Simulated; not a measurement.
# Zn/BeO/Ru: conductance against the thickness of the layer, part 4 of 6

How fast does the current through Zn/BeO/Ru fall with each added layer? The lower electrode is Zn hcp(0001), the upper one Ru hcp(0001); the barrier is BeO wurtzite(0001) (whole bilayers). In the first transport cell, after relaxation, the nearest pair of electrode and barrier is Zn–O at 2.13 Å, along the normal, at the lower face and Ru–Be at 2.68 Å, along the normal, at the upper one. All share a net of side 2.685 Å, which strains the lower electrode by +0.9 %, the upper one by -1.3 % and the barrier by -0.9 %, against typed lattice constants near PBE's. The first steps treat the bulk electrodes alone.

PBE DFT, plane waves, PAW files (the session's first sound run).

So far, transmission at the Fermi level (a spin, zone mean): step 5 (T(E) of the junction) 2.4e-4. Also channels of the lower lead: step 5 0.701.

## (6) Conductance on a fine mesh, atomic planes in the barrier 4, gap between the electrodes 7.51 Å

Level of this step: PBE DFT, plane waves, PAW files; ballistic transmission by layer matching between semi-infinite leads.

System of this step: Zn/BeO/Ru. The cell holds 26 atoms: 11 Zn, 2 O, 2 Be and 11 Ru. Its edges and angles: a = 2.685 Å, b = 2.685 Å, c = 68.063 Å, α = 90.0°, β = 90.0°, γ = 120.0°. Regions: left electrode, 11 atoms (11 Zn); barrier, 4 atoms (2 O and 2 Be); right electrode, 11 atoms (11 Ru). Vacuum lies along c.

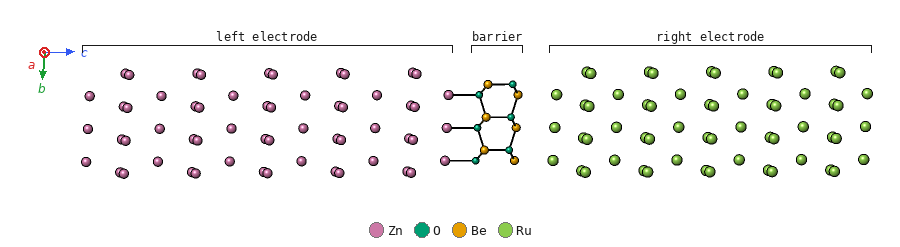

The cell of this step (zinc pink, oxygen teal, beryllium orange, ruthenium green). 1×3×1 cells are drawn. Some periodic images of atoms are drawn too.

The conductance needs T(E) within ten thermal energies of the Fermi level, on steps under 1.5 kT, and a finer mesh (36×36), since the current can rest on few wavevectors.

Contents of input.yaml:

```yaml
crystal:
  lattice:
    - [2.685, 0.0, 0.0]
    - [-1.3425, 2.3252782092, 0.0]
    - [0.0, 0.0, 68.0633785028]
  atoms:
    - { symbol: Zn, position: [0.33333333, 0.66666667, 0.1028453208] }
    - { symbol: Zn, position: [0.0, 0.0, 0.1395258926] }
    - { symbol: Zn, position: [0.33333333, 0.66666667, 0.1762064643] }
    - { symbol: Zn, position: [0.0, 0.0, 0.212887036] }
    - { symbol: Zn, position: [0.33333333, 0.66666667, 0.2495676077] }
    - { symbol: Zn, position: [0.0, 0.0, 0.2862481795] }
    - { symbol: Zn, position: [0.33333333, 0.66666667, 0.3229287512] }
    - { symbol: Zn, position: [0.0, 0.0, 0.3596093229] }
    - { symbol: Zn, position: [0.33333333, 0.66666667, 0.3962898946] }
    - { symbol: Zn, position: [0.0, 0.0, 0.4329704664] }
    - { symbol: Zn, position: [0.33333333, 0.66666667, 0.4694652547] }
    - { symbol: O, position: [0.33333333, 0.66666667, 0.5008010062] }
    - { symbol: Be, position: [0.66666667, 0.33333333, 0.5078468937] }
    - { symbol: O, position: [0.66666667, 0.33333333, 0.5331630817] }
    - { symbol: Be, position: [0.33333333, 0.66666667, 0.5403683804] }
    - { symbol: Ru, position: [0.33333333, 0.66666667, 0.5798053211] }
    - { symbol: Ru, position: [0.0, 0.0, 0.6109992233] }
    - { symbol: Ru, position: [0.33333333, 0.66666667, 0.642794274] }
    - { symbol: Ru, position: [0.0, 0.0, 0.6745893246] }
    - { symbol: Ru, position: [0.33333333, 0.66666667, 0.7063843753] }
    - { symbol: Ru, position: [0.0, 0.0, 0.7381794259] }
    - { symbol: Ru, position: [0.33333333, 0.66666667, 0.7699744766] }
    - { symbol: Ru, position: [0.0, 0.0, 0.8017695272] }
    - { symbol: Ru, position: [0.33333333, 0.66666667, 0.8335645779] }
    - { symbol: Ru, position: [0.0, 0.0, 0.8653596285] }
    - { symbol: Ru, position: [0.33333333, 0.66666667, 0.8971546792] }
kpoints:
  mp_grid: { grid: [12, 12, 1] }
scf:
  occupations: { method: fermi_dirac, width: 0.1 }
  max_iter: 150
hamiltonian:
  xc: pbe
output:
  transmission:
    kmesh: [36, 36]
    e_range: [-0.26, 0.27]
    de: 0.0375
    leads: [[4, 6], [20, 22]]
```

Command:

```sh
$ dft run input.yaml --threads 4 --pin off --max-ram 10240MiB --backend cpu --events-out ev --progress --plain --runs-dir out
```

Numbers of over 12 decimals in the logs are rounded to 6 here.

Output:

```text
[...]
Crystal: 26 atoms, lattice volume = 424.945 Å³
Basis set: ecut = 420 eV, 8441 PW (Γ)
Bands: 195, of which v1, the nominal top of the filled ones, is band 162 counted from 1 (161 counted from 0)
Symmetry: 6 space group operations
[...]
k-points: 19 of 144 (time reversal used)
[...]
SCF iter   1: F=—  HF=-102500.393243 eV  |F-HF|=—  |Δ(HF+E_count)|=         —  Δρ=2.89e-2  dr2=9.94e2  ethr=1.77e-3  ⟨swp⟩=8.8  Hψ=17929  notcnv=0  defer=38
[...]
SCF iter  11: F=-102498.305312 eV  HF=-102498.305312 eV  |F-HF|=7.37e-8  |Δ(HF+E_count)|=   6.08e-8  Δρ=2.36e-6  dr2=7.80e-8  ethr=3.09e-11  ⟨swp⟩=12.8  Hψ=18778  notcnv=0
SCF 1 converged in 11 iterations: F = -102498.305312 eV  dr2 = 7.80e-8
[...]
transmission: 714 of 7112 steps passed
transmission: 1424 of 7112 steps passed
[...]
transmission: 7112 of 7112 steps passed
SCF converged after 11 iterations
Free energy (F): -102498.305312 eV
[...]
Internal energy: -102497.873049 eV  (E = F + TS)
E sigma→0 (E₀):  -102498.089181 eV
Entropy (-TS):   -0.432263 eV (-16.626 meV/atom)
Fermi energy:    12.368927 eV
[...]
--- Band table (eV; the first three rows and the last of 19) ---
  k-point 0: bands = [... 158 lower, 10.4324, 10.7619, 11.0942, 11.1964, 11.1964, 11.4603, 11.4603, 11.5985, ... 29 higher]
  k-point 1: bands = [... 158 lower, 10.6155, 10.7171, 10.9506, 11.0718, 11.1101, 11.2262, 11.3666, 11.3981, ... 29 higher]
  k-point 2: bands = [... 158 lower, 10.6881, 10.8435, 10.8625, 10.9116, 11.0629, 11.1286, 11.1908, 11.3590, ... 29 higher]
  k-point 18: bands = [... 158 lower, 12.8944, 12.9407, 12.9574, 12.9676, 13.0793, 13.1279, 13.2961, 13.3294, ... 29 higher]
--- Transmission ---
  basis      : 55 plane waves across, 56 finite elements along
  points     : 127, standing for a mesh of 36 x 36
  filling    : by the input's occupations and mesh, since the crystals that have channels conduct as metals do. If one of these is a semiconductor, that mesh has misplaced its level
[...]
filled         : 110.6 meV over the level at which it is neutral
    channels       : 6.612654e-1 a spin
    conductance    : 8.1616e14 S/m² at 300 K; may be off by some 0.0 % by where its bands' edges are placed, 5.3 % from the k-mesh, 3.6 % from the distance to neutral
    slowest decay  : 0.0098 /Å at (0.2500, 0.1111)
[...]
filled         : 12.3 meV over the level at which it is neutral
    channels       : 1.334877e0 a spin
[...]
slowest decay  : 0.0554 /Å at (0.2778, 0.0556)
  junction   : crystal 0 to crystal 1, 18.93 to 47.69 Å
    transmission   : 1.601338e-2 a spin
    conductance    : 2.3118e13 S/m² at 300 K (2.7165e13 on every other point, 2.3184e13 on every other energy)
    error estimate : 0.3 % from the energy spacing and 0.6 % from band edges of the leads and from resonances (wavevectors taken as independent; lower de), 18.2 % from the k-mesh, 33.6 % from the steps of its leads' Hamiltonians or their offsets (lay more layers), 14.6 % from the distance to neutral
    resistance     : 4.2342e-2 Ω µm² beyond half of each lead's own
```

The job ended after 2.6 min (4 threads of Arm Neoverse V2, shared host; peak memory 2.6 GiB; 9.4 min of CPU time).

This step gave:

```yaml
free_energy: -102498.3053 eV
fermi_energy: 12.37 eV
transmission_at_the_fermi_level_a_spin_zone_mean: 0.01601
channels_of_the_lower_lead: 0.6613
channels_of_the_upper_lead: 1.335
potential_step_in_the_lower_lead: 31.2 meV
ballistic_conductance_of_the_lower_lead: 8.16e14 S/m²
potential_step_in_the_upper_lead: 5.4 meV
ballistic_conductance_of_the_upper_lead: 1.66e15 S/m²
junction_conductance: 2.31e13 S/m²
error_estimates_by_source_in_the_log_s_order: 0.3, 0.6, 18.2, 33.6, 14.6 %
resistance_area_product_beyond_the_leads: 0.04234 Ω um²
```

One spin. Transmission, zone mean against energy, zero at the Fermi level:

```
energy (eV)  transmission, zone mean
     -0.260                   0.0210
     -0.223                   0.0197
     -0.185                   0.0194
     -0.147                   0.0264
     -0.110                   0.0220
     -0.072                   0.0185
     -0.035                   0.0193
      0.003                   0.0160
      0.040                   0.0190
      0.077                   0.0234
      0.115                   0.0174
      0.152                   0.0127
      0.190                   0.0126
      0.228                   0.0104
      0.265                  0.00885
```

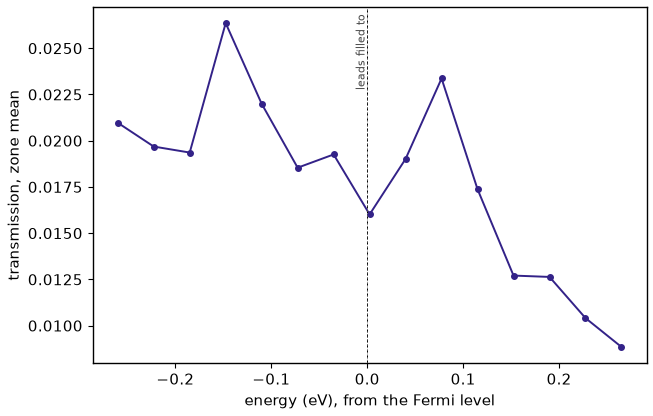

Transmission, zone mean against energy.

One spin. Table of open channels, zone mean by energy, zero at the Fermi level:

```
energy (eV)  lower lead  upper lead
     -0.260       0.654        1.41
     -0.223       0.640        1.38
     -0.185       0.649        1.47
     -0.147       0.635        1.45
     -0.110       0.638        1.43
     -0.072       0.610        1.35
     -0.035       0.633        1.35
      0.003       0.661        1.33
      0.040       0.681        1.31
      0.077       0.695        1.31
      0.115       0.691        1.39
      0.152       0.714        1.33
      0.190       0.704        1.33
      0.228       0.751        1.31
      0.265       0.755        1.32
```

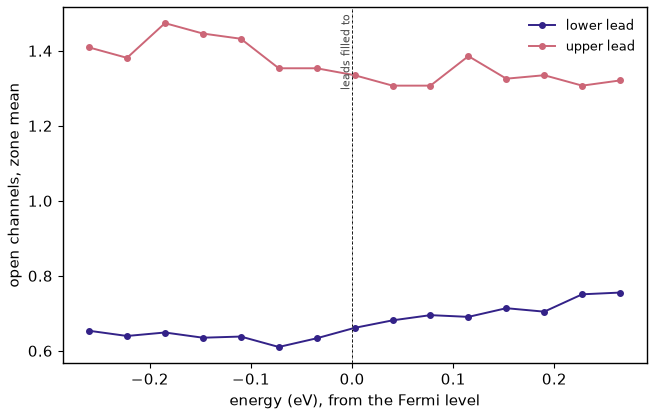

Open channels, zone mean, plotted against energy.

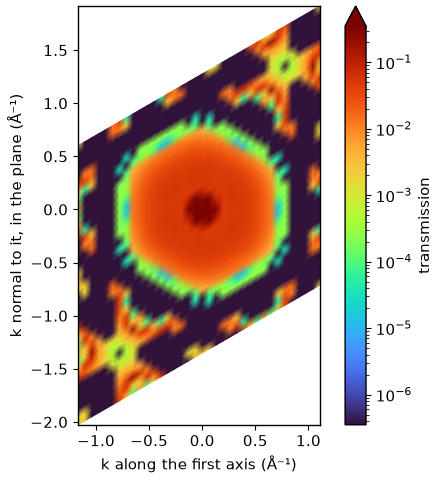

Transmission over k1 and k2. At 0.0025 eV from the Fermi level; zeros and values more than six decades under the largest are shown at that floor.

G = 2.3e13 S/m² (1/G = 0.0433 Ω µm²). The largest error estimate is 34 %, from the leads' potential steps. In the worse lead the potential repeats within 31 meV, which the program flags as too much for a lead, so G carries that doubt. By hand, Landauer's formula with T at one energy: G = (e²/h) ΣT / A = 3.874e-5 S × 0.0320 / 6.243 Å² = 2.0e13 S/m², with T summed over both spins. The printed value averages T over the Fermi window and is 1.2 times this.

## (7) Conductance, 30 atoms

System of this step: Zn/BeO/Ru. The cell holds 30 atoms: 11 Zn, 4 O, 4 Be and 11 Ru. Cell: a = 2.685 Å, b = 2.685 Å, c = 72.495 Å, α = 90.0°, β = 90.0°, γ = 120.0°. Regions: left electrode, 11 atoms (11 Zn); barrier, 8 atoms (4 O and 4 Be); right electrode, 11 atoms (11 Ru). Vacuum lies along c.

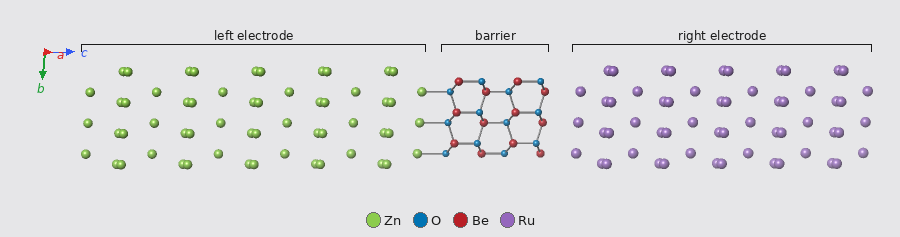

The cell of this step (zinc green, oxygen blue, beryllium red, ruthenium purple). 1×3×1 cells are drawn. Some periodic images of atoms are drawn too.

Barrier layers are added or taken out in the middle, and the relaxed faces stay.

Contents of input.yaml:

```yaml
crystal:
  lattice:
    - [2.685, 0.0, 0.0]
    - [-1.3425, 2.3252782092, 0.0]
    - [0.0, 0.0, 72.4947294225]
  atoms:
    - { symbol: Zn, position: [0.33333333, 0.66666667, 0.0965587437] }
    - { symbol: Zn, position: [0.0, 0.0, 0.1309971596] }
    - { symbol: Zn, position: [0.33333333, 0.66666667, 0.1654355754] }
    - { symbol: Zn, position: [0.0, 0.0, 0.1998739912] }
    - { symbol: Zn, position: [0.33333333, 0.66666667, 0.234312407] }
    - { symbol: Zn, position: [0.0, 0.0, 0.2687508229] }
    - { symbol: Zn, position: [0.33333333, 0.66666667, 0.3031892387] }
    - { symbol: Zn, position: [0.0, 0.0, 0.3376276545] }
    - { symbol: Zn, position: [0.33333333, 0.66666667, 0.3720660703] }
    - { symbol: Zn, position: [0.0, 0.0, 0.4065044861] }
    - { symbol: Zn, position: [0.33333333, 0.66666667, 0.4407684749] }
    - { symbol: O, position: [0.33333333, 0.66666667, 0.4701887808] }
    - { symbol: Be, position: [0.66666667, 0.33333333, 0.4768039776] }
    - { symbol: O, position: [0.66666667, 0.33333333, 0.5005726751] }
    - { symbol: Be, position: [0.33333333, 0.66666667, 0.5073839471] }
    - { symbol: O, position: [0.33333333, 0.66666667, 0.5310819852] }
    - { symbol: Be, position: [0.66666667, 0.33333333, 0.5379084756] }
    - { symbol: O, position: [0.66666667, 0.33333333, 0.5616992005] }
    - { symbol: Be, position: [0.33333333, 0.66666667, 0.5684640643] }
    - { symbol: Ru, position: [0.33333333, 0.66666667, 0.6054903618] }
    - { symbol: Ru, position: [0.0, 0.0, 0.6347774892] }
    - { symbol: Ru, position: [0.33333333, 0.66666667, 0.6646290189] }
    - { symbol: Ru, position: [0.0, 0.0, 0.6944805485] }
    - { symbol: Ru, position: [0.33333333, 0.66666667, 0.7243320782] }
    - { symbol: Ru, position: [0.0, 0.0, 0.7541836079] }
    - { symbol: Ru, position: [0.33333333, 0.66666667, 0.7840351376] }
    - { symbol: Ru, position: [0.0, 0.0, 0.8138866672] }
    - { symbol: Ru, position: [0.33333333, 0.66666667, 0.8437381969] }
    - { symbol: Ru, position: [0.0, 0.0, 0.8735897266] }
    - { symbol: Ru, position: [0.33333333, 0.66666667, 0.9034412563] }
kpoints:
  mp_grid: { grid: [12, 12, 1] }
scf:
  occupations: { method: fermi_dirac, width: 0.1 }
  max_iter: 150
hamiltonian:
  xc: pbe
output:
  transmission:
    kmesh: [36, 36]
    e_range: [-0.26, 0.27]
    de: 0.0375
    leads: [[4, 6], [24, 26]]
```

Output:

```text
[...]
Crystal: 30 atoms, lattice volume = 452.612 Å³
Basis set: ecut = 420 eV, 8985 PW (Γ)
Bands: 204, of which v1, the nominal top of the filled ones, is band 170 counted from 1 (169 counted from 0)
Symmetry: 6 space group operations
[...]
k-points: 19 of 144 (time reversal used)
[...]
SCF iter   1: F=—  HF=-103827.277793 eV  |F-HF|=—  |Δ(HF+E_count)|=         —  Δρ=3.06e-2  dr2=1.49e3  ethr=1.77e-3  ⟨swp⟩=9.1  Hψ=18880  notcnv=0  defer=48
[...]
SCF iter  11: F=-103824.651992 eV  HF=-103824.651992 eV  |F-HF|=7.82e-8  |Δ(HF+E_count)|=   4.56e-8  Δρ=2.49e-6  dr2=7.94e-8  ethr=2.94e-11  ⟨swp⟩=12.9  Hψ=19582  notcnv=0
SCF 1 converged in 11 iterations: F = -103824.651992 eV  dr2 = 7.94e-8
[...]
transmission: 788 of 7874 steps passed
transmission: 1575 of 7874 steps passed
[...]
transmission: 7874 of 7874 steps passed
SCF converged after 11 iterations
Free energy (F): -103824.651992 eV
[...]
Internal energy: -103824.218601 eV  (E = F + TS)
E sigma→0 (E₀):  -103824.435296 eV
Entropy (-TS):   -0.433391 eV (-14.446 meV/atom)
Fermi energy:    12.143214 eV
[...]
--- Band table (eV; the first three rows and the last of 19) ---
  k-point 0: bands = [... 166 lower, 10.2068, 10.5598, 10.9014, 10.9710, 10.9710, 11.2352, 11.2352, 11.3483, ... 30 higher]
  k-point 1: bands = [... 166 lower, 10.3899, 10.4854, 10.7255, 10.8464, 10.9031, 11.0685, 11.1166, 11.1414, ... 30 higher]
  k-point 2: bands = [... 166 lower, 10.5132, 10.6183, 10.6201, 10.6370, 10.8367, 10.9032, 10.9653, 11.1296, ... 30 higher]
  k-point 18: bands = [... 166 lower, 12.6724, 12.7180, 12.7339, 12.7419, 12.8542, 12.9065, 13.0752, 13.1039, ... 30 higher]
--- Transmission ---
  basis      : 55 plane waves across, 62 finite elements along
  points     : 127, standing for a mesh of 36 x 36
[...]
filled         : 112.4 meV over the level at which it is neutral
    channels       : 6.612654e-1 a spin
[...]
slowest decay  : 0.0089 /Å at (0.2500, 0.1111)
[...]
filled         : 12.0 meV over the level at which it is neutral
    channels       : 1.334877e0 a spin
[...]
slowest decay  : 0.0561 /Å at (0.2778, 0.0556)
  junction   : crystal 0 to crystal 1, 18.93 to 52.13 Å
    transmission   : 1.975661e-4 a spin
[...]
resistance     : 3.4443e0 Ω µm² beyond half of each lead's own
```

Run time: 3.7 min. Hardware: 4 threads; peak memory 2.8 GiB; 11 min of CPU time.

Numbers from this step:

```yaml
free_energy: -103824.6520 eV
fermi_energy: 12.14 eV
transmission_at_the_fermi_level_a_spin_zone_mean: 1.98e-4
potential_step_in_the_lower_lead: 31.1 meV
ballistic_conductance_of_the_lower_lead: 8.17e14 S/m²
potential_step_in_the_upper_lead: 5.2 meV
junction_conductance: 2.90e11 S/m²
error_estimates_by_source_in_the_log_s_order: 0.2, 0.4, 32.7, 24.9, 23.9 %
resistance_area_product_beyond_the_leads: 3.444 Ω um²
```

One spin. Transmission, zone mean against energy, zero at the Fermi level:

```csv
energy (eV),"transmission, zone mean"
-0.260,3.5e-4
-0.223,3.2e-4
-0.185,3.4e-4
-0.147,2.9e-4
-0.110,2.9e-4
-0.072,2.7e-4
-0.035,2.7e-4
0.003,2.0e-4
0.040,2.0e-4
0.077,1.9e-4
0.115,1.8e-4
0.152,1.2e-4
0.190,1.2e-4
0.228,1.0e-4
0.265,9.5e-5
```

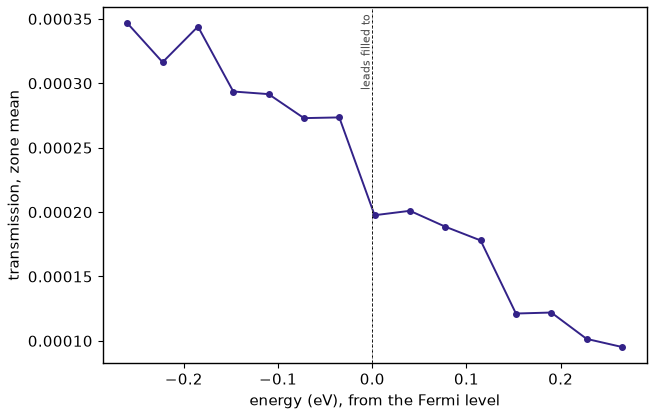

Transmission, zone mean, plotted against energy.

One spin. Table of open channels, zone mean by energy, zero at the Fermi level:

```csv
energy (eV),lower lead,upper lead
-0.260,0.644,1.41
-0.223,0.640,1.38
-0.185,0.649,1.47
-0.147,0.635,1.46
-0.110,0.638,1.43
-0.072,0.613,1.35
-0.035,0.633,1.35
0.003,0.661,1.33
0.040,0.681,1.31
0.077,0.695,1.31
0.115,0.691,1.39
0.152,0.714,1.33
0.190,0.704,1.33
0.228,0.751,1.31
0.265,0.755,1.32
```

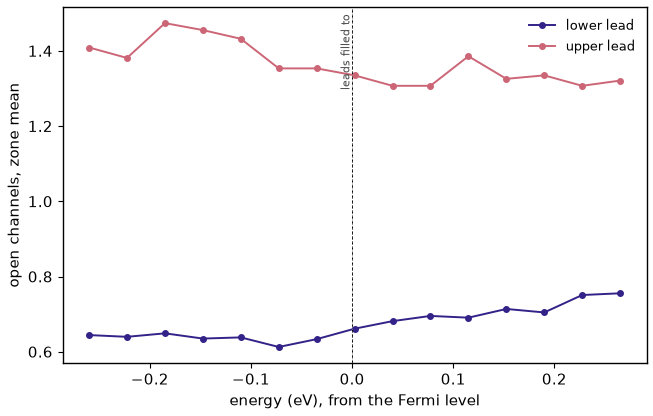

Open channels, zone mean, plotted against energy.

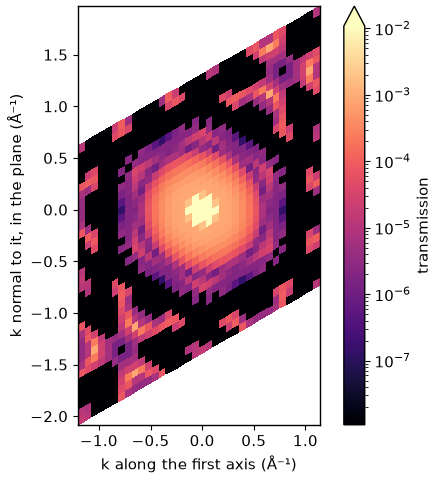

Transmission over k1 and k2. At 0.0025 eV from the Fermi level; zeros and values more than six decades under the largest are shown at that floor.

G = 2.9e11 S/m² (1/G = 3.45 Ω µm²), 0.013 times the step before of this kind. The largest error estimate is 33 %, from the mesh across the current. In the worse lead the potential repeats within 31 meV, which the program flags as too much for a lead, so G carries that doubt.

(Part 4 of 6 ends here.)

[Logs are printed without paths, hosts, clocks, repeated set-up lines and the standing remarks that a program may print on its own settings, such as how far it seeks lower states.]

[Hosts, paths, dates, database ids (printed as entryN), source tags and the programs' standing remarks are cut or masked in the printed files.]
